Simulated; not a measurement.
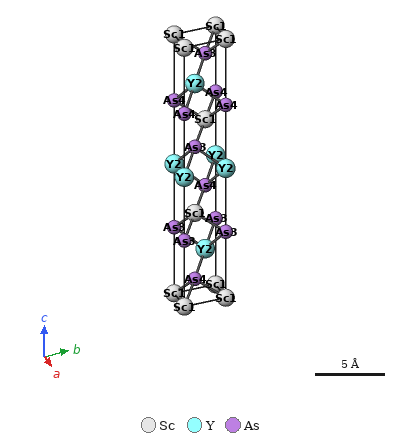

Figure 1. The structure as given in the input (ball-and-stick view of the cell 3 times as large as that of the calculation, set on its symmetry axes, seen slightly off an axis; atoms are numbered from 1 in the order of the input). An atom can appear more than once, as a periodic image. Near neighbours in the periodic cell (some may lie outside the picture): Sc has 6 As at 2.77 Å; Y has 6 As at 2.88 Å; As has 3 Sc at 2.77 Å and 3 Y at 2.88 Å.

**Run report: YScAs2, molecular dynamics (part 1 of 3)**

- system: YScAs2 (4 atoms in the cell)
- method: DFT, r2SCAN, plane waves, PAW, no spin polarisation

The structure was built on a prototype by a generator; it need not be a known phase. The geometry comes from this level: r2SCAN. It belongs to a series of runs on one base structure; here: nve at 2200 K. Figures and captions count atoms from 1; the log counts them from 0 in places.

**Input**
```yaml
crystal:
  lattice:
    - [2.0004088394, 1.1549365819, 6.5150607691]
    - [-2.0004088394, 1.1549365819, 6.5150607691]
    - [0.0, -2.3098731639, 6.5150607691]
  atoms:
    - { symbol: Sc, position: [1.0, 0.0, 0.0] }
    - { symbol: "Y", position: [0.5, 0.5, 0.5] }
    - { symbol: As, position: [0.2550272552, 0.2550272552, 0.2550272552] }
    - { symbol: As, position: [0.7449727448, 0.7449727448, 0.7449727448] }
kpoints:
  mp_grid: { grid: [4, 4, 4] }
hamiltonian:
  xc: r2scan
scf:
  occupations: { method: fermi_dirac, width: 0.19 }
md:
  ensemble: nve
  temperature: 2200
  timestep: 1.5
  n_steps: 40
  initial_velocities: maxwell_boltzmann
  seed: 6730
```

Machine: 4 threads of Arm Neoverse V1, 112 GiB of memory available, shared host.

Launched with:
```bash
dft run input.yaml --threads 4 --pin off --max-ram 3686MiB --backend cpu --events-out ev --progress --plain --runs-dir out
```

**What the program printed**
```
Warning: md: disabling space-group detection — thermal motion breaks the input geometry's symmetry, so no spatial operation reduces the k-mesh or symmetrises the density; time reversal is kept, so that k and −k are solved as one point where they differ and the mesh holds both, and exact exchange and, on two spinor components, a DFT+U term hold to it where the run has them: on two components no moment then forms, and a state that bears one, which a typed moment (crystal.atoms[].spin; refused beside efield: under a hybrid functional) reaches, can lie lower, under hf by electronvolts; crystal.symmetry.detect: false (a key that needs symmetry detection or time reversal refuses this as the deck is read) with time_reversal: false beside it drops time reversal too
basis.fft_grid_basis auto: the FFT boxes are laid along the combinations [[1, 0, -1], [0, 1, -1], [0, 0, 1]] of the cell's own vectors, 4.001, 4.001 and 6.912 Å long. The dense box has 30×30×54 points. Along the cell's own vectors, as sized, it would have 54×54×54, 3.24 times as many. Of the 12 symmetry operations that the crystal satisfies within crystal.symmetry.tolerance (time reversal apart; of a slab, those that keep its plane) the dense box along the cell's own vectors carries 12, and the one as laid loses 8 of those. basis.fft_grid_basis: typed keeps the cell's own vectors: state it where this run's energies or levels are differenced outside the engine with another run's, or held beside a run that keeps those vectors.
band count auto-derived: 35 (N_el = 52.0; filled up to band 26; 32 by the electrons, moments and atoms)
Engine: dft, aarch64-unknown-linux-gnu
Pseudopotentials: kind: paw
Pseudopotential: Sc, paw, valence charge 11, recommended cutoff 500 eV (meta_gga), Sc.paw
Pseudopotential: Y, paw, valence charge 11, recommended cutoff 500 eV (meta_gga), Y.paw
Pseudopotential: As, paw, valence charge 15, recommended cutoff 500 eV (meta_gga), As.paw
Functional definition: r2SCAN
  parameter k0 = 0.174
  parameter k1 = 0.065
  parameter a1 = 4.9479
  exchange = r2scan_x(k0 = k0, k1 = k1, a1 = a1)
  correlation = r2scan_c
Crystal: 4 atoms, lattice volume = 90.312 Å³
Basis set: ecut = 500 eV, 2297 PW (Γ), FFT grids on a1−a3, a2−a3, a3, exchange–correlation on 120×120×216 points (64 copies of the dense FFT grid, shifted against one another)
Bands: 35, of which v1, the nominal top of the filled ones, is band 26 counted from 1 (25 counted from 0)
Symmetry: 1 space group operations
k-points: 36 of 64 (time reversal used)
Non-local potential: Sc, projectors of the file, l = 0: 3, l = 1: 2, l = 2: 3, l = 3: 1
Non-local potential: Y, projectors of the file, l = 0: 3, l = 1: 2, l = 2: 2, l = 3: 1
Non-local potential: As, projectors of the file, l = 0: 2, l = 1: 2, l = 2: 3, l = 3: 1
PAW form: soft (Blöchl's): semilocal exchange-correlation on the pseudo side does not see the compensation charge
PAW frozen core: Sc, regenerated for the run's functional (the file was generated under x = pbe(κ = 0.804, μ = 0.2195149727645171), c = pbe(β = 0.06672455060314922))
PAW frozen core: Y, regenerated for the run's functional (the file was generated under x = pbe(κ = 0.804, μ = 0.2195149727645171), c = pbe(β = 0.06672455060314922))
PAW frozen core: As, regenerated for the run's functional (the file was generated under x = pbe(κ = 0.804, μ = 0.2195149727645171), c = pbe(β = 0.06672455060314922))
PAW one-centre angular grid: Sc, 590 points (default); XC on 160 Gauss nodes
PAW one-centre angular grid: Y, 590 points (default); XC on 160 Gauss nodes
PAW one-centre angular grid: As, 590 points (default); XC on 160 Gauss nodes
Initial density: superposition of atomic densities (neutral atoms: chi_scale 0, normalization atom), corrected by the library's trained network
Initial wavefunctions: pseudopotential atomic-orbital guess
Functional: x = r2scan, c = r2scan; τ floored in thin density (d = 2e-4 eV/Å³)
SCF iter   1: F=—  HF=-15736.214452 eV  |F-HF|=—  |Δ(HF+E_count)|=         —  Δρ=1.07e-2  dr2=1.87e-1  dr2_τ=1.84e-2  ethr=1.77e-3  ⟨swp⟩=5.4  Hψ=5061  notcnv=0
preconditioner: auto → Resta (q_TF=auto, 2.488 Å⁻¹)  ε∞=4.9  [insulator: Δε(μ)=0.704 eV  Ē_g=7.905 eV  σ=0.190 eV  W_gap=0.72  n_scr=28 (ndim 8)  ℏωp=15.6 eV  f_vac=0.000  D(μ)=0.37/eV (n_scr^D=0)  ε∞_Penn≈4.9]
SCF iter   2: F=—  HF=-15736.258362 eV  |F-HF|=—  |Δ(HF+E_count)|=   4.39e-2  Δρ=3.74e-3  dr2=2.44e-2  dr2_τ=1.64e-3  ethr=3.60e-4  ⟨swp⟩=3.0  Hψ=2673  notcnv=0
SCF iter   3: F=—  HF=-15736.255336 eV  |F-HF|=—  |Δ(HF+E_count)|=   3.03e-3  Δρ=1.72e-3  dr2=3.27e-3  dr2_τ=2.30e-4  ethr=4.69e-5  ⟨swp⟩=2.1  Hψ=1458  notcnv=0
SCF iter   4: F=—  HF=-15736.255652 eV  |F-HF|=—  |Δ(HF+E_count)|=   3.16e-4  Δρ=5.55e-4  dr2=1.85e-4  dr2_τ=1.36e-5  ethr=6.29e-6  ⟨swp⟩=2.0  Hψ=1545  notcnv=0
SCF iter   5: F=—  HF=-15736.255784 eV  |F-HF|=—  |Δ(HF+E_count)|=   1.32e-4  Δρ=9.23e-5  dr2=8.96e-6  dr2_τ=3.47e-7  ethr=3.56e-7  ⟨swp⟩=2.0  Hψ=1574  notcnv=0
SCF iter   6: F=—  HF=-15736.255791 eV  |F-HF|=—  |Δ(HF+E_count)|=   6.91e-6  Δρ=2.00e-5  dr2=5.31e-7  dr2_τ=1.46e-8  ethr=1.72e-8  ⟨swp⟩=2.0  Hψ=1557  notcnv=0
SCF iter   7: F=—  HF=-15736.255794 eV  |F-HF|=—  |Δ(HF+E_count)|=   2.98e-6  Δρ=8.48e-6  dr2=1.63e-7  dr2_τ=4.86e-9  ethr=1.02e-9  ⟨swp⟩=2.0  Hψ=2135  notcnv=0
SCF iter   8: F=—  HF=-15736.255794 eV  |F-HF|=—  |Δ(HF+E_count)|=   3.32e-8  Δρ=2.78e-6  dr2=7.23e-9  dr2_τ=3.64e-10  ethr=3.13e-10  ⟨swp⟩=2.0  Hψ=2126  notcnv=0
SCF iter   9: F=-15736.255794 eV  HF=-15736.255794 eV  |F-HF|=1.51e-10  |Δ(HF+E_count)|=   1.11e-8  Δρ=4.92e-7  dr2=1.99e-10  dr2_τ=9.56e-12  ethr=7.69e-12  ⟨swp⟩=4.0  Hψ=3561  notcnv=0
SCF 1 converged in 9 iterations: F = -15736.255794 eV  dr2 = 1.99e-10
  greatest PAW one-centre occupation: 0.999 electrons in one spin orbital (limit 2), on the As atom at site 2 (counted from 0), in its partial waves of l = 2
md step     0: t =     0.00 fs  T =  2200.0 K  F+E_penalty+E_count = -15736.25579418 eV  E_kin = 0.853116 eV  conserved = -15735.40267819 eV  (9 SCF iters)
Initial density: handed on by an earlier stage of this run
Initial wavefunctions: those handed on with the density
iter 1 solved again at ethr=1.49e-6 eV; its pass at ethr=3.10e-3 eV (dr2=7.73e-4 eV) is discarded
SCF iter   1: F=—  HF=-15736.248429 eV  |F-HF|=—  |Δ(HF+E_count)|=         —  Δρ=9.67e-4  dr2=8.91e-4  dr2_τ=1.00e-2  ethr=1.49e-6  ⟨swp⟩=2.1  Hψ=6123  notcnv=0
preconditioner: auto → Resta (q_TF=auto, 2.488 Å⁻¹)  ε∞=5.2  [insulator: Δε(μ)=0.710 eV  Ē_g=7.657 eV  σ=0.190 eV  W_gap=0.73  n_scr=28 (ndim 8)  ℏωp=15.6 eV  f_vac=0.000  D(μ)=0.42/eV (n_scr^D=0)  ε∞_Penn≈5.2]
SCF iter   2: F=—  HF=-15736.253381 eV  |F-HF|=—  |Δ(HF+E_count)|=   4.95e-3  Δρ=5.43e-4  dr2=2.03e-4  dr2_τ=9.71e-6  ethr=1.49e-6  ⟨swp⟩=2.0  Hψ=2168  notcnv=0
SCF iter   3: F=—  HF=-15736.253357 eV  |F-HF|=—  |Δ(HF+E_count)|=   2.39e-5  Δρ=1.70e-4  dr2=3.70e-5  dr2_τ=2.77e-6  ethr=3.90e-7  ⟨swp⟩=2.0  Hψ=1577  notcnv=0
SCF iter   4: F=—  HF=-15736.253361 eV  |F-HF|=—  |Δ(HF+E_count)|=   3.26e-6  Δρ=5.03e-5  dr2=1.32e-6  dr2_τ=2.15e-7  ethr=7.12e-8  ⟨swp⟩=2.0  Hψ=1509  notcnv=0
SCF iter   5: F=—  HF=-15736.253363 eV  |F-HF|=—  |Δ(HF+E_count)|=   2.12e-6  Δρ=1.59e-5  dr2=2.29e-7  dr2_τ=1.58e-8  ethr=2.54e-9  ⟨swp⟩=2.0  Hψ=2175  notcnv=0
SCF iter   6: F=—  HF=-15736.253363 eV  |F-HF|=—  |Δ(HF+E_count)|=   1.28e-7  Δρ=4.22e-6  dr2=1.31e-8  dr2_τ=1.11e-9  ethr=4.41e-10  ⟨swp⟩=2.0  Hψ=2132  notcnv=0
SCF iter   7: F=-15736.253363 eV  HF=-15736.253363 eV  |F-HF|=1.70e-9  |Δ(HF+E_count)|=   4.56e-9  Δρ=1.80e-6  dr2=2.75e-9  dr2_τ=1.68e-10  ethr=7.69e-12  ⟨swp⟩=4.6  Hψ=4021  notcnv=0
SCF 2 converged in 7 iterations: F = -15736.253363 eV  dr2 = 2.75e-9
  greatest PAW one-centre occupation: 0.999 electrons in one spin orbital (limit 2), on the As atom at site 3 (counted from 0), in its partial waves of l = 2
md step     1: t =     1.50 fs  T =  2193.7 K  F+E_penalty+E_count = -15736.25336288 eV  E_kin = 0.850673 eV  conserved = -15735.40269015 eV  (7 SCF iters)
[... from here on the SCF iterations and repeated set-up lines of each step are left out, up to the last step ...]
SCF 3 converged in 7 iterations: F = -15736.246448 eV  dr2 = 2.92e-9
md step     2: t =     3.00 fs  T =  2175.8 K  F+E_penalty+E_count = -15736.24644837 eV  E_kin = 0.843749 eV  conserved = -15735.40269961 eV  (7 SCF iters)
SCF 4 converged in 7 iterations: F = -15736.234957 eV  dr2 = 2.90e-9
md step     3: t =     4.50 fs  T =  2146.2 K  F+E_penalty+E_count = -15736.23495706 eV  E_kin = 0.832251 eV  conserved = -15735.40270617 eV  (7 SCF iters)
SCF 5 converged in 7 iterations: F = -15736.218845 eV  dr2 = 2.88e-9
md step     4: t =     6.00 fs  T =  2104.6 K  F+E_penalty+E_count = -15736.21884486 eV  E_kin = 0.816136 eV  conserved = -15735.40270933 eV  (7 SCF iters)
SCF 6 converged in 3 iterations: F = -15736.198124 eV  dr2 = 2.47e-9
md step     5: t =     7.50 fs  T =  2051.2 K  F+E_penalty+E_count = -15736.19812407 eV  E_kin = 0.795415 eV  conserved = -15735.40270886 eV  (3 SCF iters)
SCF 7 converged in 3 iterations: F = -15736.172870 eV  dr2 = 1.83e-9
md step     6: t =     9.00 fs  T =  1986.1 K  F+E_penalty+E_count = -15736.17287030 eV  E_kin = 0.770166 eV  conserved = -15735.40270423 eV  (3 SCF iters)
SCF 8 converged in 2 iterations: F = -15736.143229 eV  dr2 = 3.81e-9
md step     7: t =    10.50 fs  T =  1909.7 K  F+E_penalty+E_count = -15736.14322899 eV  E_kin = 0.740534 eV  conserved = -15735.40269474 eV  (2 SCF iters)
SCF 9 converged in 3 iterations: F = -15736.109421 eV  dr2 = 3.67e-10
md step     8: t =    12.00 fs  T =  1822.5 K  F+E_penalty+E_count = -15736.10942094 eV  E_kin = 0.706741 eV  conserved = -15735.40267995 eV  (3 SCF iters)
SCF 10 converged in 3 iterations: F = -15736.071746 eV  dr2 = 1.60e-9
md step     9: t =    13.50 fs  T =  1725.4 K  F+E_penalty+E_count = -15736.07174634 eV  E_kin = 0.669087 eV  conserved = -15735.40265983 eV  (3 SCF iters)
SCF 11 converged in 8 iterations: F = -15736.030587 eV  dr2 = 2.90e-9
md step    10: t =    15.00 fs  T =  1619.4 K  F+E_penalty+E_count = -15736.03058706 eV  E_kin = 0.627953 eV  conserved = -15735.40263442 eV  (8 SCF iters)
SCF 12 converged in 4 iterations: F = -15735.986407 eV  dr2 = 9.87e-10
md step    11: t =    16.50 fs  T =  1505.5 K  F+E_penalty+E_count = -15735.98640695 eV  E_kin = 0.583803 eV  conserved = -15735.40260377 eV  (4 SCF iters)
SCF 13 converged in 3 iterations: F = -15735.939750 eV  dr2 = 1.78e-9
md step    12: t =    18.00 fs  T =  1385.3 K  F+E_penalty+E_count = -15735.93975023 eV  E_kin = 0.537182 eV  conserved = -15735.40256813 eV  (3 SCF iters)
SCF 14 converged in 3 iterations: F = -15735.891238 eV  dr2 = 1.33e-9
md step    13: t =    19.50 fs  T =  1260.3 K  F+E_penalty+E_count = -15735.89123797 eV  E_kin = 0.488710 eV  conserved = -15735.40252778 eV  (3 SCF iters)
SCF 15 converged in 3 iterations: F = -15735.841562 eV  dr2 = 1.63e-9
md step    14: t =    21.00 fs  T =  1132.3 K  F+E_penalty+E_count = -15735.84156244 eV  E_kin = 0.439079 eV  conserved = -15735.40248315 eV  (3 SCF iters)
SCF 16 converged in 2 iterations: F = -15735.791479 eV  dr2 = 2.40e-9
md step    15: t =    22.50 fs  T =  1003.3 K  F+E_penalty+E_count = -15735.79147905 eV  E_kin = 0.389044 eV  conserved = -15735.40243487 eV  (2 SCF iters)
SCF 17 converged in 3 iterations: F = -15735.741795 eV  dr2 = 6.57e-10
md step    16: t =    24.00 fs  T =   875.3 K  F+E_penalty+E_count = -15735.74179533 eV  E_kin = 0.339411 eV  conserved = -15735.40238385 eV  (3 SCF iters)
SCF 18 converged in 3 iterations: F = -15735.693357 eV  dr2 = 7.24e-10
md step    17: t =    25.50 fs  T =   750.5 K  F+E_penalty+E_count = -15735.69335652 eV  E_kin = 0.291025 eV  conserved = -15735.40233127 eV  (3 SCF iters)
SCF 19 converged in 2 iterations: F = -15735.647028 eV  dr2 = 1.53e-9
md step    18: t =    27.00 fs  T =   631.2 K  F+E_penalty+E_count = -15735.64702750 eV  E_kin = 0.244749 eV  conserved = -15735.40227848 eV  (2 SCF iters)
SCF 20 converged in 3 iterations: F = -15735.603671 eV  dr2 = 1.20e-9
md step    19: t =    28.50 fs  T =   519.5 K  F+E_penalty+E_count = -15735.60367144 eV  E_kin = 0.201445 eV  conserved = -15735.40222692 eV  (3 SCF iters)
SCF 21 converged in 8 iterations: F = -15735.564125 eV  dr2 = 8.06e-10
md step    20: t =    30.00 fs  T =   417.6 K  F+E_penalty+E_count = -15735.56412547 eV  E_kin = 0.161947 eV  conserved = -15735.40217825 eV  (8 SCF iters)
SCF 22 converged in 3 iterations: F = -15735.529175 eV  dr2 = 2.42e-9
md step    21: t =    31.50 fs  T =   327.6 K  F+E_penalty+E_count = -15735.52917482 eV  E_kin = 0.127040 eV  conserved = -15735.40213434 eV  (3 SCF iters)
SCF 23 converged in 3 iterations: F = -15735.499526 eV  dr2 = 3.26e-10
md step    22: t =    33.00 fs  T =   251.2 K  F+E_penalty+E_count = -15735.49952643 eV  E_kin = 0.097430 eV  conserved = -15735.40209678 eV  (3 SCF iters)
SCF 24 converged in 3 iterations: F = -15735.475784 eV  dr2 = 1.97e-9
md step    23: t =    34.50 fs  T =   190.1 K  F+E_penalty+E_count = -15735.47578380 eV  E_kin = 0.073717 eV  conserved = -15735.40206692 eV  (3 SCF iters)
SCF 25 converged in 3 iterations: F = -15735.458425 eV  dr2 = 1.28e-9
md step    24: t =    36.00 fs  T =   145.4 K  F+E_penalty+E_count = -15735.45842461 eV  E_kin = 0.056379 eV  conserved = -15735.40204599 eV  (3 SCF iters)
SCF 26 converged in 2 iterations: F = -15735.447782 eV  dr2 = 2.16e-9
md step    25: t =    37.50 fs  T =   118.0 K  F+E_penalty+E_count = -15735.44778248 eV  E_kin = 0.045748 eV  conserved = -15735.40203486 eV  (2 SCF iters)
SCF 27 converged in 3 iterations: F = -15735.444034 eV  dr2 = 2.77e-10
md step    26: t =    39.00 fs  T =   108.3 K  F+E_penalty+E_count = -15735.44403419 eV  E_kin = 0.042000 eV  conserved = -15735.40203402 eV  (3 SCF iters)
SCF 28 converged in 2 iterations: F = -15735.447193 eV  dr2 = 9.74e-10
```

Timing: the r2SCAN dynamics run behind this (4 atoms in its input) took 2.9 min on 4 threads of Arm Neoverse V1. The machine was shared with other jobs. The program was a development build.
